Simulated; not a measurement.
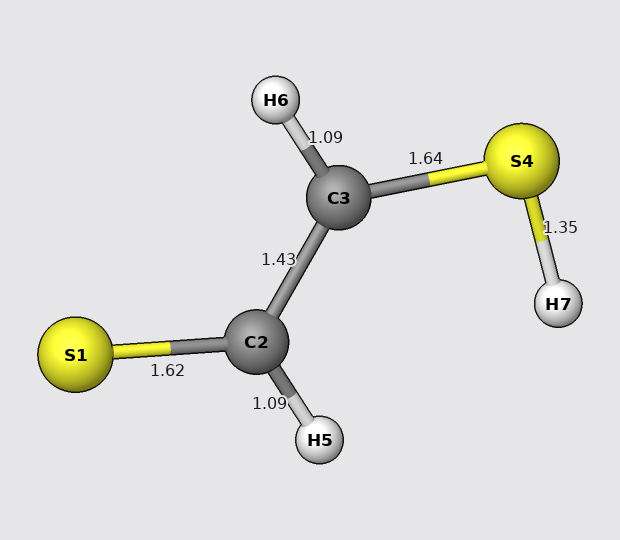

Bond lengths are marked in Å; every bond is drawn as one stick. The species has charge +1 and is a spin singlet. The computed structure is the end point of a PBE0-D4/def2-TZVP optimisation. No frequency run is at hand to confirm it as a minimum.

### Which of the marked bonds are single, double, triple or aromatic?

S1–C2 double; C2–C3 single; C2–H5 single; C3–S4 double; C3–H6 single; S4–H7 single. This is one Lewis structure.

### Write the SMILES.

[H]/[S+]=C\C=S

Time and hardware: the PBE0-D4/def2-TZVP relaxation behind this (7 atoms in its input) took 22 s of wall time on 2 threads of Arm Neoverse V2. The host was shared with other jobs. The program was a development build.
